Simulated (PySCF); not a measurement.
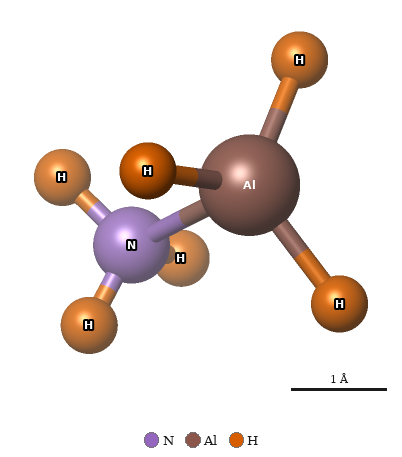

Fig. 1: The input geometry (ball-and-stick view, seen at a tilt). Sticks mark near contacts.

AlNH₆: geometry relaxation

System: AlNH₆.
Method: PBE0-D3(BJ)/def2-SVP geometry optimisation, gas phase (PySCF 2.14.0).

The input:
```
{"job": {"xc": "PBE0", "basis": "def2-SVP", "d3": "d3bj", "grid": 1, "shake": 0.01, "kind": "geom"}, "charge": 0, "multiplicity": 1}
N     -0.942280    -0.140990     0.021780
Al     1.068820     0.125340    -0.029160
H     -1.404330     0.525540     0.675400
H     -1.174130    -1.062040     0.288680
H     -1.369400     0.058620    -0.909350
H      1.091620     1.640270    -0.474920
H      1.408870    -0.970080    -1.101140
H      1.375970    -0.195790     1.476260
```

The first line tells a small driver script what to run in PySCF; the rest is the geometry in Å.

Hardware: 1 CPU thread, shared host.

Run as:
```bash
OMP_NUM_THREADS=1 python <driver script> task.json out
```

What the program printed:
```
step   0  E = -300.48939376  max force = 0.048453
step   1  E = -300.49146935  max force = 0.011311
step   2  E = -300.49213758  max force = 0.003973
step   3  E = -300.49245177  max force = 0.004046
step   4  E = -300.49261516  max force = 0.002771
step   5  E = -300.49267258  max force = 0.000549
step   6  E = -300.49267901  max force = 0.000196
optimisation converged
```

Trajectory as extended XYZ (Å, eV, eV/Å), 7 frames, from step=0 to step=6:
```
8
Properties=species:S:1:pos:R:3:forces:R:3 step=0 energy=-8176.73289
N    -0.9423   -0.1410    0.0218   -0.7095   2.4916  -0.8234
Al    1.0688    0.1253   -0.0292   -0.0180   0.1359  -0.0149
H    -1.4043    0.5255    0.6754    0.4117  -0.6536  -0.3876
H    -1.1741   -1.0620    0.2887   -0.5225  -1.5441   0.4406
H    -1.3694    0.0586   -0.9093    0.3984  -0.3568   0.7727
H     1.0916    1.6403   -0.4749    0.0728   0.3772  -0.1261
H     1.4089   -0.9701   -1.1011    0.1887  -0.3455  -0.3586
H     1.3760   -0.1958    1.4763    0.1784  -0.1048   0.4974
8
Properties=species:S:1:pos:R:3:forces:R:3 step=1 energy=-8176.78937
N    -0.9838   -0.1277    0.0306    0.0496  -0.5816  -0.1937
Al    1.0781    0.1207   -0.1085    0.0107  -0.0575  -0.1135
H    -1.2244    0.5054    0.7815   -0.3487   0.2129   0.3431
H    -1.2311   -1.0811    0.3290    0.1145   0.3462  -0.0141
H    -1.5799    0.0909   -0.7719    0.2105   0.0819   0.0231
H     1.1233    1.6767   -0.5203   -0.0104  -0.0418   0.0210
H     1.4689   -0.9656   -1.2269    0.0035   0.0193   0.0289
H     1.4038   -0.2387    1.4338   -0.0298   0.0206  -0.0948
8
Properties=species:S:1:pos:R:3:forces:R:3 step=2 energy=-8176.80755
N    -0.9800   -0.1275    0.0397    0.0331   0.0330   0.2043
Al    1.0796    0.1183   -0.1133   -0.0332  -0.0236  -0.0453
H    -1.2635    0.5044    0.7927   -0.1016  -0.0772  -0.0613
H    -1.2253   -1.0752    0.3329    0.0157   0.0360  -0.0021
H    -1.5478    0.0966   -0.7776    0.0754   0.0328  -0.0719
H     1.1180    1.6721   -0.5206    0.0020  -0.0019  -0.0111
H     1.4672   -0.9695   -1.2280   -0.0111   0.0040  -0.0034
H     1.4068   -0.2387    1.4215    0.0198  -0.0030  -0.0091
8
Properties=species:S:1:pos:R:3:forces:R:3 step=3 energy=-8176.81610
N    -0.9780   -0.1254    0.0535    0.0089   0.2080   0.1757
Al    1.0783    0.1178   -0.1099   -0.0192   0.0145   0.0120
H    -1.3108    0.4972    0.7954    0.0157  -0.0623  -0.0920
H    -1.2240   -1.0730    0.3349   -0.0303  -0.1182  -0.0227
H    -1.5087    0.1017   -0.7876    0.0211  -0.0283  -0.0614
H     1.1179    1.6682   -0.5262   -0.0023   0.0133  -0.0130
H     1.4509   -0.9680   -1.2301   -0.0269  -0.0166  -0.0147
H     1.4296   -0.2380    1.4172    0.0331  -0.0105   0.0162
8
Properties=species:S:1:pos:R:3:forces:R:3 step=4 energy=-8176.82055
N    -0.9756   -0.1223    0.0651   -0.0242   0.1425   0.0905
Al    1.0774    0.1206   -0.1019   -0.0005   0.0256   0.0445
H    -1.3495    0.4923    0.7927    0.0489  -0.0265  -0.0615
H    -1.2224   -1.0752    0.3296   -0.0210  -0.0916  -0.0293
H    -1.4702    0.1016   -0.7991   -0.0060  -0.0362  -0.0281
H     1.1149    1.6693   -0.5274   -0.0003   0.0064  -0.0094
H     1.4185   -0.9700   -1.2287   -0.0231  -0.0138  -0.0139
H     1.4620   -0.2357    1.4171    0.0262  -0.0063   0.0071
8
Properties=species:S:1:pos:R:3:forces:R:3 step=5 energy=-8176.82211
N    -0.9752   -0.1206    0.0708   -0.0214   0.0264   0.0106
Al    1.0769    0.1241   -0.0931    0.0104   0.0157   0.0283
H    -1.3701    0.4903    0.7882    0.0236   0.0008  -0.0148
H    -1.2215   -1.0786    0.3224   -0.0016  -0.0223  -0.0105
H    -1.4486    0.0978   -0.8071   -0.0083  -0.0135  -0.0036
H     1.1139    1.6711   -0.5268   -0.0003   0.0012  -0.0010
H     1.3905   -0.9705   -1.2260   -0.0104  -0.0070  -0.0059
H     1.4891   -0.2331    1.4189    0.0080  -0.0014  -0.0030
8
Properties=species:S:1:pos:R:3:forces:R:3 step=6 energy=-8176.82229
N    -0.9754   -0.1207    0.0708   -0.0101  -0.0049  -0.0076
Al    1.0772    0.1257   -0.0905    0.0048   0.0044   0.0082
H    -1.3714    0.4907    0.7863    0.0036   0.0035   0.0008
H    -1.2208   -1.0800    0.3203    0.0031   0.0017   0.0006
H    -1.4469    0.0953   -0.8089   -0.0010  -0.0029   0.0020
H     1.1138    1.6726   -0.5252    0.0004  -0.0005   0.0005
H     1.3824   -0.9708   -1.2248   -0.0022  -0.0007  -0.0021
H     1.4960   -0.2322    1.4193    0.0014  -0.0006  -0.0024
```

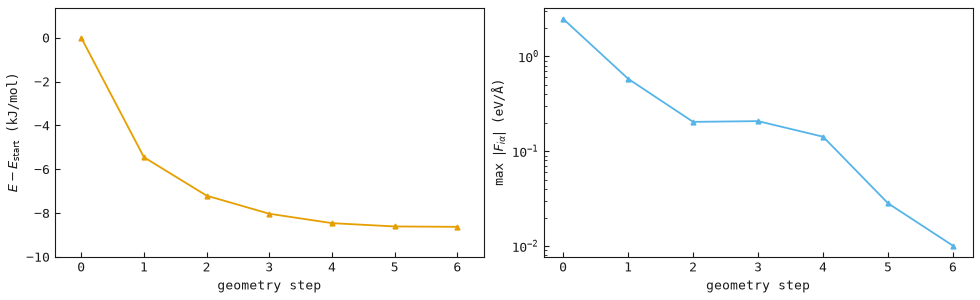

Fig. 2: Progress of the relaxation, step by step (steps are counted from 0).

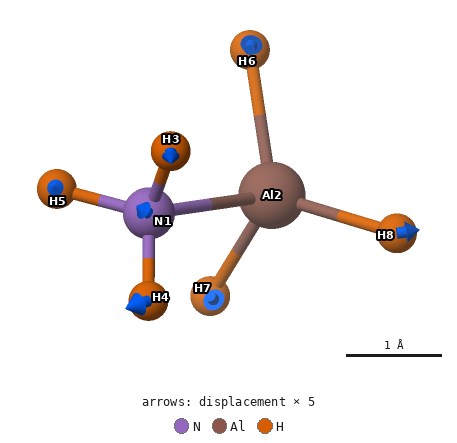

Fig. 3: The starting structure with the displacements as blue arrows, magnified 5 times (ball-and-stick view, seen at a tilt). The two geometries are laid on each other by the best rigid fit. The energy falls by 8.63 kJ/mol in 6 geometry steps. Largest force component: 2.5 eV/Å at the start, 0.01 eV/Å at the end. The largest move after the best rigid fit is that of H4, 0.062 Å. By element the largest moves are H 0.062 Å, N 0.038 Å, Al 0.013 Å. Among the contacts that change: N1–Al2 2.029 → 2.074 Å, Al2–H7 1.570 → 1.607 Å, N1–H4 0.987 → 1.021 Å, Al2–H6 1.579 → 1.607 Å. Among the angles that change: H3–N1–H5 104.8° → 107.3°. (Atoms are counted from 1 in the order of the input.)

Results in brief:

```tsv
quantity	value
outcome	converged
total energy	−300.492679 hartree
dipole moment	5.75 D
point group	C3v
wall time	6.4 s
peak memory	0.29 GiB
```

Hardware: one thread of Arm Neoverse V1. The machine was shared with other jobs.
